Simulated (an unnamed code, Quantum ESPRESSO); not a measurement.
# Charging Os(0001), 4 layers, one monolayer of H on top sites, part 5 of 6

Wanted: the capacitance of Os(0001), 4 layers, one monolayer of H on top sites by the effective screening medium.

Quantum ESPRESSO 7.5; plane-wave DFT, PBE, GBRV ultrasoft pseudopotentials; geometry by the unnamed code with PAW datasets.

So far. Step 8 (Ground state: charge 0.039 e): The electrode's potential over the Fermi level goes from 9.719 to 13.421 eV, the far face's from 5.410 to 5.413 eV. Step 8 (Ground state: charge 0.039 e): Gauss's law asks for a slope of 180.95 q/A = 1.085 eV/Å in the gap; the run gives 1.085.

### Step 10. SCF with pw.x: constant Fermi level -4.0 eV

GC-SCF turns the question round: the Fermi level is set (gcscf_mu, against the electrode) and the charge is found.

Contents of mu0.in:

```
&control
  prefix = 'mu0'
  outdir = './out'
  pseudo_dir = './pseudo'
  calculation = 'scf'
  tprnfor = .true.
/
&system
  ibrav = 0
  nat = 5
  ntyp = 2
  ecutwfc = 40
  ecutrho = 200
  occupations = 'smearing'
  smearing = 'mv'
  degauss = 0.02
  assume_isolated = 'esm'
  esm_bc = 'bc3'
  lgcscf = .true.
  gcscf_mu = -4.0
  gcscf_conv_thr = 0.001
/
&electrons
  conv_thr = 1e-09
  mixing_beta = 0.2
  electron_maxstep = 160
  mixing_mode = 'TF'
  diagonalization = 'rmm-davidson'
  diago_rmm_conv = .false.
  diago_full_acc = .true.
/
ATOMIC_SPECIES
  Os  190.2300  os_pbe_v1.2.uspp.F.UPF
  H   1.0080  h_pbe_v1.4.uspp.F.UPF
CELL_PARAMETERS angstrom
  2.74000000001769 0.00000000000000 0.00000000000000
  1.37000000000884 2.37290960638468 0.00000000000000
  0.00000000000000 0.00000000000000 24.48969000000000
ATOMIC_POSITIONS crystal
  Os  0.666666666667 0.666666666667 -0.119650732986
  Os  0.000000000000 0.000000000000 -0.031318459286
  Os  0.666666666667 0.666666666667 0.056804528220
  Os  -0.000000000000 0.000000000000 0.144660346674
  H   -0.000000000000 0.000000000000 0.211526130347
K_POINTS automatic
  12 12 1 0 0 0
```

Command:

```console
> OMP_NUM_THREADS=1 mpirun -n 4 pw.x -nk 4 -in mu0.in > mu0.out
```

What it wrote:

```text
[banner, memory and clock lines left out]
Program PWSCF v.7.5 starts
[citation notice left out]

[...]
Message from routine iosys:
[...]
Message from routine setup:
[...]
bravais-lattice index     =            0
     lattice parameter (alat)  =       5.1778  a.u.
     unit-cell volume          =    1074.5129 (a.u.)^3
     number of atoms/cell      =            5
     number of atomic types    =            2
     number of electrons       =        65.00
     number of Kohn-Sham states=           40
     kinetic-energy cutoff     =      40.0000  Ry
     charge density cutoff     =     200.0000  Ry
     scf convergence threshold =      1.0E-09
     mixing beta               =       0.2000
     number of iterations used =            8  TF        mixing
     Exchange-correlation=  SLA  PW   PBX  PBC
                           (   1   4   3   4   0   0   0)

     Effective Screening Medium Method
     Boundary Conditions: Vacuum-Slab-Metal
     total charge in unit cell        =   0.0000
     grid points for fit at edges     =        4

     >>>>> Grand-Canonical SCF is activated <<<<<
     Initial Total Charge  =     0.000000 e
     Target Fermi Energy   =    -4.000000 eV
     Thr. of Fermi Energy  =     0.001000 eV
     Wave-shift of Kerker  =     0.400000 bohr^-1
     Wave-shift of Hartree =     1.500000 bohr^-1
     Mixing Rate of Fermi  =     0.050000

[...]
PseudoPot. # 1 for Os read from file:
     ./pseudo/os_pbe_v1.2.uspp.F.UPF
     Pseudo is Ultrasoft + core correction, Zval = 16.0
     Generated by new atomic code, or converted to UPF format
     Using radial grid of  983 points,  8 beta functions with:
                l(1) =   0
                l(2) =   0
                l(3) =   1
                l(4) =   1
                l(5) =   2
                l(6) =   2
                l(7) =   3
                l(8) =   3
     Q(r) pseudized with  8 coefficients,  rinner =    1.150   1.150   1.150
                                                       1.150   1.150   1.150
                                                       1.150

     PseudoPot. # 2 for H  read from file:
     ./pseudo/h_pbe_v1.4.uspp.F.UPF
     Pseudo is Ultrasoft, Zval =  1.0
     Generated by new atomic code, or converted to UPF format
     Using radial grid of  615 points,  2 beta functions with:
                l(1) =   0
                l(2) =   0
     Q(r) pseudized with  8 coefficients,  rinner =    0.700

     atomic species   valence    mass     pseudopotential
     Os               16.00   190.23000     Os( 1.00)
     H                 1.00     1.00800     H ( 1.00)

      6 Sym. Ops. (no inversion) found

[...]
number of k points=    19  Marzari-Vanderbilt smearing, width (Ry)=  0.0200
[...]
Dense  grid:    51371 G-vectors     FFT dimensions: (  24,  24, 216)

     Smooth grid:    36919 G-vectors     FFT dimensions: (  24,  24, 192)

     Initial potential from superposition of free atoms

     starting charge      62.9998, renormalised to      65.0000

     negative rho (up, down):  5.082E-01 0.000E+00
     Starting wfcs are   53 randomized atomic wfcs

     Self-consistent Calculation

     iteration #  1     ecut=    40.00 Ry     beta= 0.20
     Davidson diagonalization with overlap
     ethr =  1.00E-05,  avg # of iterations = 54.5

     negative rho (up, down):  5.044E-01 0.000E+00

     total energy              =    -795.13141040 Ry
     estimated scf accuracy    <       0.58907064 Ry

     total charge of GC-SCF    =      -0.01026889 e
     the Fermi energy          =      -6.75031430 eV
                        (error :       2.75031430 eV)

     iteration #  2     ecut=    40.00 Ry     beta= 0.20
[...]
negative rho (up, down):  5.034E-01 0.000E+00

[...]
total energy              =    -795.28726317 Ry
     estimated scf accuracy    <       0.58344927 Ry

     total charge of GC-SCF    =      -0.00749581 e
     the Fermi energy          =      -2.27372907 eV
                        (error :       1.72627093 eV)

     iteration #  3     ecut=    40.00 Ry     beta= 0.20
     RMM-DIIS diagonalization
     c_bands:  2 eigenvalues not converged
[...]
negative rho (up, down):  5.000E-01 0.000E+00

[...]
total energy              =    -795.21962440 Ry
     estimated scf accuracy    <       0.22587197 Ry

     total charge of GC-SCF    =      -0.01197756 e
     the Fermi energy          =      -4.66506095 eV
                        (error :       0.66506095 eV)

     iteration #  4     ecut=    40.00 Ry     beta= 0.20
     RMM-DIIS diagonalization
     c_bands:  2 eigenvalues not converged
[...]
negative rho (up, down):  5.008E-01 0.000E+00

[...]
total energy              =    -795.31845447 Ry
     estimated scf accuracy    <       0.03130042 Ry

     total charge of GC-SCF    =      -0.01320958 e
     the Fermi energy          =      -5.26133029 eV
                        (error :       1.26133029 eV)

     iteration #  5     ecut=    40.00 Ry     beta= 0.20
[...]
negative rho (up, down):  5.020E-01 0.000E+00

[...]
total energy              =    -795.32801698 Ry
     estimated scf accuracy    <       0.00418876 Ry

     total charge of GC-SCF    =      -0.01499817 e
     the Fermi energy          =      -4.29201750 eV
                        (error :       0.29201750 eV)

     iteration #  6     ecut=    40.00 Ry     beta= 0.20
     RMM-DIIS diagonalization
[...]
negative rho (up, down):  5.028E-01 0.000E+00

[...]
total energy              =    -795.33017735 Ry
     estimated scf accuracy    <       0.00312566 Ry

     total charge of GC-SCF    =      -0.01523577 e
     the Fermi energy          =      -3.68614176 eV
                        (error :       0.31385824 eV)

[...]
iteration # 27     ecut=    40.00 Ry     beta= 0.20
     RMM-DIIS diagonalization
[...]
negative rho (up, down):  5.027E-01 0.000E+00

[...]
total energy              =    -795.33074457 Ry
     estimated scf accuracy    <          3.3E-09 Ry

     total charge of GC-SCF    =      -0.01092664 e
     the Fermi energy          =      -3.99824803 eV
                        (error :       0.00175197 eV)

     iteration # 28     ecut=    40.00 Ry     beta= 0.20
     RMM-DIIS diagonalization
[...]
negative rho (up, down):  5.027E-01 0.000E+00

[...]
total energy              =    -795.33065572 Ry
     estimated scf accuracy    <          1.7E-09 Ry

     total charge of GC-SCF    =      -0.01089972 e
     the Fermi energy          =      -3.99864673 eV
                        (error :       0.00135327 eV)

     iteration # 29     ecut=    40.00 Ry     beta= 0.20
     RMM-DIIS diagonalization
[...]
negative rho (up, down):  5.027E-01 0.000E+00

[...]
total energy              =    -795.33055252 Ry
     estimated scf accuracy    <          1.2E-09 Ry

     total charge of GC-SCF    =      -0.01089288 e
     the Fermi energy          =      -3.99900802 eV
                        (error :       0.00099198 eV)

     iteration # 30     ecut=    40.00 Ry     beta= 0.20
[...]
negative rho (up, down):  5.027E-01 0.000E+00

[...]
End of self-consistent calculation

          k = 0.0000 0.0000 0.0000 (  4569 PWs)   bands (ev):

   -90.7650 -90.5538 -90.3167 -90.2321 -50.4858 -50.0190 -49.7652 -49.7652
   -49.5905 -49.5431 -49.5431 -49.3995 -49.2715 -49.2715 -49.2149 -49.2149
   -14.2779 -12.7611 -11.4713 -11.3824  -9.0545  -7.1611  -7.1611  -6.9528
    -6.9342  -6.9342  -6.9258  -6.2540  -6.2540  -6.1097  -6.1097  -5.5388
    -4.7319  -4.7319  -3.9110  -3.4756  -3.4756  -2.5006  -2.5006  -2.1945

          k = 0.0000 0.0962 0.0000 (  4567 PWs)   bands (ev):

   -90.7609 -90.5501 -90.3132 -90.2286 -50.4691 -50.0253 -49.8071 -49.7785
   -49.6320 -49.5547 -49.5474 -49.4050 -49.3167 -49.2827 -49.2596 -49.2258
   -14.0064 -12.5037 -11.2075 -11.1072  -8.9971  -7.4545  -7.3231  -7.2121
    -6.9492  -6.7753  -6.7519  -6.3805  -6.2023  -6.0649  -5.9104  -5.6684
    -4.9926  -4.8131  -4.4537  -3.5539  -3.4397  -2.5070  -2.1966  -2.1056

[...]
the Fermi energy is    -3.9990 ev

!    total energy              =    -795.33012024 Ry
     estimated scf accuracy    <          7.5E-10 Ry

!    total charge of GC-SCF    =      -0.01075681 e
     smearing contrib. (-TS)   =       0.00112899 Ry
     internal energy E=F+TS    =    -795.33124923 Ry

     The total energy is F=E-TS. E is the sum of the following terms:
     one-electron contribution =  -90138.08181541 Ry
     hartree contribution      =   45044.98527890 Ry
     xc contribution           =    -150.33800629 Ry
     ewald contribution        =   44448.10013113 Ry
     pot.stat. contrib. (-muN) =       0.00316244 Ry

     convergence has been achieved in  30 iterations

     negative rho (up, down):  5.027E-01 0.000E+00

     Forces acting on atoms (cartesian axes, Ry/au):

     atom    1 type  1   force =     0.00000000    0.00000000    0.01765293
     atom    2 type  1   force =     0.00000000    0.00000000   -0.01677162
     atom    3 type  1   force =     0.00000000    0.00000000    0.00039340
     atom    4 type  1   force =     0.00000000    0.00000000   -0.00129419
     atom    5 type  2   force =     0.00000000    0.00000000    0.00050828

     Total force =     0.024393     Total SCF correction =     0.001047

[...]
```

Numbers from this step:

- Fermi energy: -3.999 eV
- charge found by GC-SCF: -0.01076 e
- vacuum line at the lower end of the cell, over the Fermi level: 5.386 eV
- slope of the potential above: -0.2992 eV/Å
- vacuum line at the upper end of the cell, over the Fermi level: 3.999 eV

The potential energy, planar mean oscillates, so the rows of the table below give means over windows of 1.13 Å about each position, cut where the curve ends. Its maxima inside the range that stand out by 2 % of the span (Å: eV): -3.0: -10.6, -1.8: -2.82, -0.8: -11.2, 0.3: -3.01, 1.4: -11.0, 2.5: -2.92, 3.5: -10.7, 6.5: 5.63. Its minima: -3.3: -13.6, -2.5: -14.0, -1.1: -14.4, -0.3: -14.5, 1.0: -14.2, 1.8: -14.2, 3.2: -13.9, 4.0: -13.6.

Electrostatic potential energy of an electron; zero at the Fermi level. The potential energy, planar mean by z; means over each step:

```
 z (Å)  potential energy, planar mean (eV)
-11.68                                5.39
-10.55                                5.39
 -9.42                                5.39
 -8.29                                5.39
 -7.16                                5.38
 -6.03                                5.35
 -4.90                                4.70
 -3.77                               -5.03
 -2.64                               -11.2
 -1.51                               -8.37
 -0.38                               -10.9
  0.75                               -9.04
  1.88                               -9.96
  3.01                               -9.57
  4.14                               -7.60
  5.27                                3.23
  6.40                                5.55
  7.53                                5.40
  8.66                                5.07
  9.79                                4.73
 10.92                                4.39
 12.05                                4.13
```

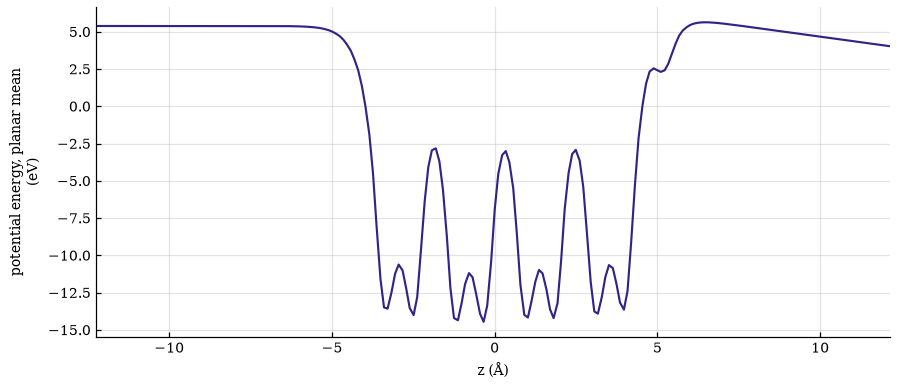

Potential energy, planar mean, plotted against z.

Gauss's law asks for a slope of 180.95 q/A = -0.299 eV/Å in the gap; the run gives -0.299.

### Step 11. Self-consistent run: constant Fermi level -5.5 eV

mu1.in, as its differences from the input of step 10:

```diff
@@ -1,3 +1,3 @@
 &control
-  prefix = 'mu0'
+  prefix = 'mu1'
   outdir = './out'
@@ -19,3 +19,3 @@
   lgcscf = .true.
-  gcscf_mu = -4.0
+  gcscf_mu = -5.5
   gcscf_conv_thr = 0.001
```

Command:

```console
> OMP_NUM_THREADS=1 mpirun -n 4 pw.x -nk 4 -in mu1.in > mu1.out
```

What it wrote:

```text
[banner, memory and clock lines left out]
Program PWSCF v.7.5 starts
[...]
Message from routine iosys:
[...]
Message from routine setup:
[...]
number of electrons       =        65.00
     number of Kohn-Sham states=           40
     kinetic-energy cutoff     =      40.0000  Ry
     charge density cutoff     =     200.0000  Ry
[...]
number of k points=    19  Marzari-Vanderbilt smearing, width (Ry)=  0.0200
[...]
Dense  grid:    51371 G-vectors     FFT dimensions: (  24,  24, 216)
[...]
negative rho (up, down):  5.082E-01 0.000E+00
     Starting wfcs are   53 randomized atomic wfcs
[...]
negative rho (up, down):  5.048E-01 0.000E+00
[...]
estimated scf accuracy    <       0.60752545 Ry
[...]
the Fermi energy          =      -6.82531430 eV
[...]
negative rho (up, down):  5.038E-01 0.000E+00
[...]
estimated scf accuracy    <       0.49230932 Ry
[...]
the Fermi energy          =      -3.82558525 eV
[...]
negative rho (up, down):  5.000E-01 0.000E+00
[...]
estimated scf accuracy    <       0.21656051 Ry
[...]
the Fermi energy          =      -6.16225541 eV
[...]
negative rho (up, down):  5.007E-01 0.000E+00
[...]
estimated scf accuracy    <       0.01213537 Ry
[...]
the Fermi energy          =      -6.60401929 eV
[...]
negative rho (up, down):  5.025E-01 0.000E+00
[...]
estimated scf accuracy    <       0.00901545 Ry
[...]
the Fermi energy          =      -5.70950687 eV
[...]
negative rho (up, down):  5.031E-01 0.000E+00
[...]
estimated scf accuracy    <       0.00302303 Ry
[...]
the Fermi energy          =      -5.17144042 eV
[...]
negative rho (up, down):  5.044E-01 0.000E+00
[...]
estimated scf accuracy    <       0.00046819 Ry
[...]
the Fermi energy          =      -5.23702014 eV
[...]
negative rho (up, down):  5.047E-01 0.000E+00
[...]
estimated scf accuracy    <       0.00032607 Ry
[...]
the Fermi energy          =      -5.40669009 eV
[...]
negative rho (up, down):  5.043E-01 0.000E+00
[...]
estimated scf accuracy    <       0.00009018 Ry
[...]
the Fermi energy          =      -5.42456099 eV
[...]
negative rho (up, down):  5.038E-01 0.000E+00
[...]
estimated scf accuracy    <       0.00006541 Ry
[...]
the Fermi energy          =      -5.51782764 eV
[...]
negative rho (up, down):  5.038E-01 0.000E+00
[...]
estimated scf accuracy    <       0.00003559 Ry
[...]
the Fermi energy          =      -5.49144234 eV
[...]
negative rho (up, down):  5.036E-01 0.000E+00
[...]
estimated scf accuracy    <       0.00001190 Ry
[...]
the Fermi energy          =      -5.47058203 eV
[...]
negative rho (up, down):  5.034E-01 0.000E+00
[...]
estimated scf accuracy    <       0.00000703 Ry
[...]
the Fermi energy          =      -5.47196853 eV
[...]
negative rho (up, down):  5.033E-01 0.000E+00
[...]
estimated scf accuracy    <       0.00000511 Ry
[...]
the Fermi energy          =      -5.48466100 eV
[...]
negative rho (up, down):  5.033E-01 0.000E+00
[...]
estimated scf accuracy    <       0.00000601 Ry
[...]
the Fermi energy          =      -5.49059985 eV
[...]
negative rho (up, down):  5.032E-01 0.000E+00
[...]
estimated scf accuracy    <       0.00000118 Ry
[...]
the Fermi energy          =      -5.49001852 eV
[...]
negative rho (up, down):  5.031E-01 0.000E+00
[...]
estimated scf accuracy    <       0.00000055 Ry
[...]
the Fermi energy          =      -5.48858736 eV
[...]
negative rho (up, down):  5.029E-01 0.000E+00
[...]
estimated scf accuracy    <       0.00000023 Ry
[...]
the Fermi energy          =      -5.49256747 eV
[...]
negative rho (up, down):  5.028E-01 0.000E+00
[...]
estimated scf accuracy    <       0.00000018 Ry
[...]
the Fermi energy          =      -5.49298753 eV
[...]
negative rho (up, down):  5.027E-01 0.000E+00
[...]
estimated scf accuracy    <       0.00000008 Ry
[...]
the Fermi energy          =      -5.49498853 eV
[...]
negative rho (up, down):  5.027E-01 0.000E+00
[...]
estimated scf accuracy    <       0.00000005 Ry
[...]
the Fermi energy          =      -5.49493016 eV
[...]
negative rho (up, down):  5.027E-01 0.000E+00
[...]
estimated scf accuracy    <       0.00000003 Ry
[...]
the Fermi energy          =      -5.49483216 eV
[...]
negative rho (up, down):  5.027E-01 0.000E+00
[...]
estimated scf accuracy    <       0.00000001 Ry
[...]
the Fermi energy          =      -5.49619272 eV
[...]
negative rho (up, down):  5.026E-01 0.000E+00
[...]
estimated scf accuracy    <       0.00000001 Ry
[...]
the Fermi energy          =      -5.49679803 eV
[...]
negative rho (up, down):  5.026E-01 0.000E+00
[...]
estimated scf accuracy    <          7.8E-09 Ry
[...]
the Fermi energy          =      -5.49707849 eV
[...]
negative rho (up, down):  5.026E-01 0.000E+00
[...]
estimated scf accuracy    <          3.9E-09 Ry
[...]
the Fermi energy          =      -5.49797430 eV
[...]
negative rho (up, down):  5.026E-01 0.000E+00
[...]
estimated scf accuracy    <          2.4E-09 Ry
[...]
the Fermi energy          =      -5.49866810 eV
[...]
negative rho (up, down):  5.026E-01 0.000E+00
[...]
estimated scf accuracy    <          1.4E-09 Ry
[...]
the Fermi energy          =      -5.49897225 eV
[...]
negative rho (up, down):  5.027E-01 0.000E+00
[...]
the Fermi energy is    -5.4993 ev
!    total energy              =    -795.32936852 Ry
     estimated scf accuracy    <          8.0E-10 Ry
!    total charge of GC-SCF    =      -0.00279719 e
     smearing contrib. (-TS)   =       0.00114233 Ry
     internal energy E=F+TS    =    -795.33051085 Ry
[...]
one-electron contribution =  -90130.94500211 Ry
     hartree contribution      =   45037.84660724 Ry
     xc contribution           =    -150.33337786 Ry
     ewald contribution        =   44448.10013113 Ry
[...]
convergence has been achieved in  29 iterations
     negative rho (up, down):  5.027E-01 0.000E+00
[...]
Total force =     0.024425     Total SCF correction =     0.001431
[...]
```

This step gave:

```
Fermi energy                                                   : -5.499 eV
charge found by GC-SCF                                         : -0.002797 e
vacuum line at the lower end of the cell, over the Fermi level : 5.388 eV
slope of the potential above                                   : -0.07780 eV/Å
vacuum line at the upper end of the cell, over the Fermi level : 5.499 eV
```

Gauss's law asks for a slope of 180.95 q/A = -0.078 eV/Å in the gap; the run gives -0.078.

(Continued in part 6 of 6.)

[Logs are printed without paths, hosts, clocks, repeated set-up lines and the standing remarks that a program may print on its own settings, such as how far it seeks lower states.]

[Hosts, paths, dates, database ids (printed as entryN), source tags and the programs' standing remarks are cut or masked in the printed files.]

[Maps of the electrostatic potential energy from the unnamed code leave out the sawtooth potential of an applied field or a dipole correction, so their vacuum need not be flat; planar profiles and work functions include it.]
